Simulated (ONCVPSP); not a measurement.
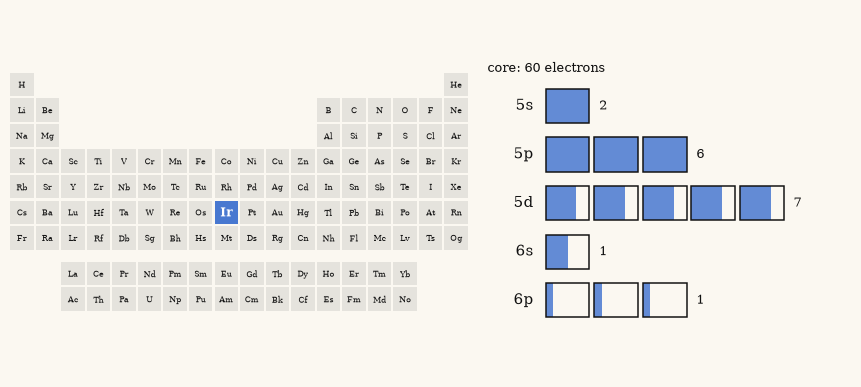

Fig. 1: Left, the place of iridium in the periodic table; right, the valence shells of the reference configuration: a box for each of the 2l + 1 orbitals, shaded by the share of the shell that is filled, with the electron count at the right.

Pseudopotential generation: Ir (part 1 of 2)

- system: iridium (Ir, Z = 77), core [Kr] 4d10 4f14, reference valence 5s2 5p6 5d7 6s1 6p1, valence charge 17.
- method: ONCV potential, LDA (Perdew-Wang 92), fully relativistic, made with ONCVPSP 4.0.1

Summary:

- outcome: generated; no spin-orbit splitting in 5d; the pseudo-atom misses its reference levels by up to 0.78 eV (5d)
- reference test: the pseudo-atom misses its own reference levels by up to 0.78 eV
- cutoffs needed: 24 Ha and 30 Ha (the cutoffs at which the residual kinetic energy of the hardest occupied pseudo-wave falls to 1 and 0.1 mHa per electron)
- ghost test: no bound ghost flagged; no localised positive-energy state flagged
- largest excitation error: +18 meV (all-electron minus pseudo) for 5s2 5p6 5d6 6s2 6p0, out of 4 test configurations
- range over which the phases arctan(r R′/R) at the test radius agree within 0.05 rad (a looser test near the poles than one of phase shifts): s: over the whole range computed; p3/2: over the whole range computed; p1/2: over the whole range computed; d5/2: up to about 4.2 Ha; d3/2: between about -0.6 and 4.9 Ha; f7/2: not judged, local potential alone; f5/2: not judged, local potential alone
- hardware: 1 CPU thread, shared host
- wall time: 4.5 s

Notes:

The potential has no spin-orbit splitting in 5d, whose channel is the local potential: both pseudo levels lie at −0.3339 Ha, against −0.3161 and −0.3624 Ha all-electron.

Input file:
```
# ATOM AND REFERENCE CONFIGURATION
# atsym  z   nc   nv     iexc    psfile
  Ir 77.00   10    5  -001012      upf
#
#   n    l    f
    1    0    2.00
    2    0    2.00
    2    1    6.00
    3    0    2.00
    3    1    6.00
    3    2   10.00
    4    0    2.00
    4    1    6.00
    4    2   10.00
    4    3   14.00
    5    0    2.00
    5    1    6.00
    5    2    7.00
    6    0    1.00
    6    1    1.00
#
# PSEUDOPOTENTIAL AND OPTIMIZATION
# lmax
    2
#
#   l,   rc,      ep,       ncon, nbas, qcut
    0    1.65    0.00    4    8    8.40
    1    2.10    0.00    3    7    8.30
    2    1.50    0.00    4    7    6.10
#
# LOCAL POTENTIAL
# lloc, lpopt,  rc(5),   dvloc0
    2    5    1.50    0.00
#
# VANDERBILT-KLEINMAN-BYLANDER PROJECTORs
# l, nproj, debl
    0    2    2.50
    1    2    3.70
    2    0    3.60
#
# MODEL CORE CHARGE
# icmod, fcfact, rcfact
    0    0.00    0.00
#
# LOG DERIVATIVE ANALYSIS
# epsh1, epsh2, depsh
   -5.00    5.00    0.04
#
# OUTPUT GRID
# rlmax, drl
    6.00    0.01
#
# TEST CONFIGURATIONS
# ncnf
    4
# nvcnf
#   n    l    f
    5
    5    0    2.00
    5    1    6.00
    5    2    7.00
    6    0    2.00
    6    1    0.00
#
    5
    5    0    2.00
    5    1    6.00
    5    2    7.00
    6    0    1.00
    6    1    0.00
#
    5
    5    0    2.00
    5    1    6.00
    5    2    7.00
    6    0    0.00
    6    1    0.00
#
    5
    5    0    2.00
    5    1    6.00
    5    2    6.00
    6    0    2.00
    6    1    0.00
#
```

Run as:
```bash
oncvpspr.x < Ir.dat > Ir.out
```

Output (extracts):
```
ONCVPSP  (Optimized Norm-Conservinng Vanderbilt PSeudopotential)
relativistic version 4.0.1

#   n    l    f        energy (Ha)
    1    0    2.00    -2.7915134D+03
    2    0    2.00    -4.8806693D+02
    2    1    6.00    -4.0788091D+02    -4.6763711D+02
    3    0    2.00    -1.1418170D+02
    3    1    6.00    -9.1936450D+01    -1.0501751D+02
    3    2   10.00    -7.3767911D+01    -7.6596669D+01
    4    0    2.00    -2.4385677D+01
    4    1    6.00    -1.7418525D+01    -2.0521524D+01
    4    2   10.00    -1.0500034D+01    -1.1075981D+01
    4    3   14.00    -2.3086894D+00    -2.4234741D+00
    5    0    2.00    -3.6715721D+00
    5    1    6.00    -1.9481359D+00    -2.4531068D+00
    5    2    7.00    -3.1609987D-01    -3.6236965D-01
    6    0    1.00    -2.8924410D-01
    6    1    1.00    -7.7045621D-02    -1.0382030D-01

Reference configufation results
  iterations    27
  all-electron total energy (Ha)   -1.78477325D+04

Begin loop to  construct optimized pseudo wave functions
and semi-local pseudopoentials for all angular momenta

Calculating optimized projector #   1

 for l=   0

    Fraction of norm inside rc  0.967603
    Optimizing pswf for qcut=   8.40 a_B^-1,  ecut=  35.29 Ha
    Residual kinetic energy error=  3.07D-07 Ha

    Energy error per electron        Cutoff
         Ha          eV             Ha
         0.01000     0.27211       18.27
         0.00100     0.02721       23.57
         0.00010     0.00272       27.75
         0.00001     0.00027       30.89

Calculating optimized projector #   2

 for l=   0

    Fraction of norm inside rc  0.086207
    Optimizing pswf for qcut=   8.40 a_B^-1,  ecut=  35.29 Ha
    Residual kinetic energy error=  7.01D-07 Ha

    Energy error per electron        Cutoff
         Ha          eV             Ha
         0.01000     0.27211       15.59
         0.00100     0.02721       22.45
         0.00010     0.00272       27.51
         0.00001     0.00027       31.35

Calculating optimized projector #   1

 for l=   1

    Fraction of norm inside rc  0.974737
    Optimizing pswf for qcut=   8.31 a_B^-1,  ecut=  34.50 Ha
    Residual kinetic energy error=  1.91D-09 Ha

    Energy error per electron        Cutoff
         Ha          eV             Ha
         0.01000     0.27211       10.44
         0.00100     0.02721       13.12
         0.00010     0.00272       15.57
         0.00001     0.00027       22.14

Calculating optimized projector #   2

 for l=   1

    Fraction of norm inside rc  0.049620
    Optimizing pswf for qcut=   8.31 a_B^-1,  ecut=  34.50 Ha
    Residual kinetic energy error=  6.22D-10 Ha

    Energy error per electron        Cutoff
         Ha          eV             Ha
         0.01000     0.27211        6.99
         0.00100     0.02721       10.18
         0.00010     0.00272       12.75
         0.00001     0.00027       18.95

Calculating optimized projector #   1

 for l=   1

    Fraction of norm inside rc  0.988266
    Optimizing pswf for qcut=   8.31 a_B^-1,  ecut=  34.50 Ha
    Residual kinetic energy error=  5.65D-10 Ha

    Energy error per electron        Cutoff
         Ha          eV             Ha
         0.01000     0.27211       13.09
         0.00100     0.02721       16.72
         0.00010     0.00272       19.92
         0.00001     0.00027       22.65

Calculating optimized projector #   2

 for l=   1

    Fraction of norm inside rc  0.086861
    Optimizing pswf for qcut=   8.31 a_B^-1,  ecut=  34.50 Ha
    Residual kinetic energy error=  4.28D-10 Ha

    Energy error per electron        Cutoff
         Ha          eV             Ha
         0.01000     0.27211        9.08
         0.00100     0.02721       12.96
         0.00010     0.00272       16.21
         0.00001     0.00027       18.90

Calculating optimized projector #   1

 for l=   2

    Fraction of norm inside rc  0.447840
    Optimizing pswf for qcut=   6.10 a_B^-1,  ecut=  18.60 Ha
    Residual kinetic energy error=  3.58D-04 Ha

    Energy error per electron        Cutoff
         Ha          eV             Ha
         0.01000     0.27211       13.32
         0.00100     0.02721       17.01
         0.00010     0.00272       21.03
         0.00001     0.00027       45.35

Calculating optimized projector #   1

 for l=   2

    Fraction of norm inside rc  0.486357
    Optimizing pswf for qcut=   6.10 a_B^-1,  ecut=  18.60 Ha
    Residual kinetic energy error=  7.32D-04 Ha

    Energy error per electron        Cutoff
         Ha          eV             Ha
         0.01000     0.27211       14.13
         0.00100     0.02721       18.13
         0.00010     0.00272       30.44
         0.00001     0.00027       60.73

Construct Vanderbilt / Kleinmman-Bylander projectors

B matrix Hermiticity error, ll=  0  kap= -1
   1   2    5.7167D-04

  Orthonormal projector coefficients  7.1556E+00 -1.2223E-01

B matrix Hermiticity error, ll=  1  kap= -2
   1   2    1.5688D-04

  Orthonormal projector coefficients  3.0676E+00  5.4473E-01

B matrix Hermiticity error, ll=  1  kap=  1
   1   2    2.4681D-04

  Orthonormal projector coefficients  1.1671E+00 -3.4952E-01

 Orthonormal scalar projector coefficients, l =  1
  2.4044E+00  3.3911E-01 -6.2942E-02  2.3436E-04

 Orthonormal spin-orbit projector coefficients, l =  1
  1.3930E+00  4.3682E-01  3.5594E-02 -2.2213E-03

 Orthonormal scalar projector coefficients, l =  2

 Orthonormal spin-orbit projector coefficients, l =  2

Pseudoatom total energy -105.682001

Diagnostic tests using Vanderbilt-Kleinman-Bylander pseudopotentials
  relativistic with J = L +/- 1/2 projectors

   l  kap   rcore       rmatch      e in        delta e    norm test   slope test

   0  -1   1.6553017   1.7055602  -3.6715721  -0.0000016   1.0003496   1.0003303
   0  -1   1.6553017   1.7055602  -0.2892441   0.0000036   1.0000309   1.0000297

   1  -2   2.1027923   2.1666377  -1.9481359   0.0000033   1.0001446   1.0001390
   1   1   2.1027923   2.1666377  -2.4531068   0.0000023   1.0002508   1.0002342
   1  -2   2.1027923   2.1666377  -0.0770456   0.0000014   1.0000325   1.0000174
   1   1   2.1027923   2.1666377  -0.1038203   0.0000038   1.0000316   1.0000236

   2  -3   1.5042134   1.5498846  -0.3160999  -0.0177951   0.9973858   0.9174936
   2   2   1.5042134   1.5498846  -0.3623697   0.0284747   1.0026406   1.1256178

Diagnostic tests using Vanderbilt-Kleinman-Bylander pseudopotentials
  relativistic with scalar and spin-orbit non-local projectors

   l  kap   rcore       rmatch      e in        delta e    norm test   slope test

   0  -1   1.6553017   1.7055602  -3.6715721  -0.0000016   1.0003496   1.0003303
   0  -1   1.6553017   1.7055602  -0.2892441   0.0000036   1.0000309   1.0000297

   1  -2   2.1027923   2.1666377  -1.9481359  -0.0000030   1.0001449   1.0001372
   1   1   2.1027923   2.1666377  -2.4531068  -0.0000026   1.0002499   1.0002321
   1  -2   2.1027923   2.1666377  -0.0770456   0.0000014   1.0000325   1.0000174
   1   1   2.1027923   2.1666377  -0.1038203   0.0000037   1.0000308   1.0000245

   2  -3   1.5042134   1.5498846  -0.3160999  -0.0177951   0.9973858   0.9174936
   2   2   1.5042134   1.5498846  -0.3623697   0.0284747   1.0026406   1.1256178

Ghost test for J = L + 1/2

 Testing for bound ghosts
   n   l    E NL Schr. Eq   E Basis Diag.   E Cutoff

   1   0       -3.671574       -3.671573     96.74
   2   0       -0.289241       -0.253869     96.74

   2   1       -1.948133       -1.948131     51.08
   3   1       -0.077044       -0.031654     51.08

 Testing for highly-localized positive-energy ghosts
       l    <radius>/rc     E Basis Diag.   E Cutoff

Ghost test for J = L - 1/2

 Testing for bound ghosts
   n   l    E NL Schr. Eq   E Basis Diag.   E Cutoff

   1   0       -3.671574       -3.671573     96.74
   2   0       -0.289241       -0.253869     96.74

   2   1       -2.453104       -2.453101     51.08
   3   1       -0.103816       -0.073941     51.08

 Testing for highly-localized positive-energy ghosts
       l    <radius>/rc     E Basis Diag.   E Cutoff

Test configuration 0

   n   l kap    f        eae           eps        diff
   1   0  -1  2.0000-2791.51335452
   2   0  -1  2.0000 -488.06693291
   2   1  -2  4.0000 -407.88090527
   2   1   1  2.0000 -467.63711220
   3   0  -1  2.0000 -114.18169734
   3   1  -2  4.0000  -91.93644995
   3   1   1  2.0000 -105.01750746
   3   2  -3  6.0000  -73.76791132
   3   2   2  4.0000  -76.59666887
   4   0  -1  2.0000  -24.38567738
   4   1  -2  4.0000  -17.41852487
   4   1   1  2.0000  -20.52152433
   4   2  -3  6.0000  -10.50003449
   4   2   2  4.0000  -11.07598140
   4   3  -4  8.0000   -2.30868938
   4   3   3  6.0000   -2.42347407
   5   0  -1  2.0000   -3.67157212   -3.67157370   -1.59E-06
   5   1  -2  4.0000   -1.94813590   -1.94813257    3.33E-06
   5   1   1  2.0000   -2.45310683   -2.45310450    2.33E-06
   5   2  -3  4.2000   -0.31609987   -0.33389499   -1.78E-02
   5   2   2  2.8000   -0.36236965   -0.33389499    2.85E-02
   6   0  -1  1.0000   -0.28924410   -0.28924053    3.57E-06
   6   1  -2  0.6667   -0.07704562   -0.07704420    1.43E-06
   6   1   1  0.3333   -0.10382030   -0.10381646    3.84E-06

    Total energies and differences
      AE_ref= -1.78477325E+04  AE_tst= -1.78477325E+04  dif=  0.00E+00
      PS_ref= -1.05682001E+02  PS_tst= -1.05682001E+02  dif=  2.84E-14
      PSP excitation error= -2.84E-14

Test configuration 1

   n   l kap    f        eae           eps        diff
   1   0  -1  2.0000-2791.44458628
   2   0  -1  2.0000 -487.99966465
   2   1  -2  4.0000 -407.81367215
   2   1   1  2.0000 -467.56979188
   3   0  -1  2.0000 -114.11408466
   3   1  -2  4.0000  -91.86884124
   3   1   1  2.0000 -104.94991819
   3   2  -3  6.0000  -73.70042368
   3   2   2  4.0000  -76.52919607
   4   0  -1  2.0000  -24.31788721
   4   1  -2  4.0000  -17.35074842
   4   1   1  2.0000  -20.45374560
   4   2  -3  6.0000  -10.43230825
   4   2   2  4.0000  -11.00825137
   4   3  -4  8.0000   -2.24095763
   4   3   3  6.0000   -2.35574283
   5   0  -1  2.0000   -3.60363638   -3.60317582    4.61E-04
   5   1  -2  4.0000   -1.88002777   -1.87984176    1.86E-04
   5   1   1  2.0000   -2.38504568   -2.38473838    3.07E-04
   5   2  -3  4.2000   -0.25296440   -0.27034673   -1.74E-02
   5   2   2  2.8000   -0.29834271   -0.27034673    2.80E-02
   6   0  -1  2.0000   -0.24219226   -0.24212602    6.62E-05
   6   1  -2  0.0000   -0.04387041   -0.04387041    0.00E+00
   6   1   1  0.0000   -0.06709183   -0.06709183    0.00E+00

    Total energies and differences
      AE_ref= -1.78477325E+04  AE_tst= -1.78479291E+04  dif= -1.97E-01
      PS_ref= -1.05682001E+02  PS_tst= -1.05878554E+02  dif= -1.97E-01
      PSP excitation error= -9.12E-06

Test configuration 2
```

(Continued in part 2.)
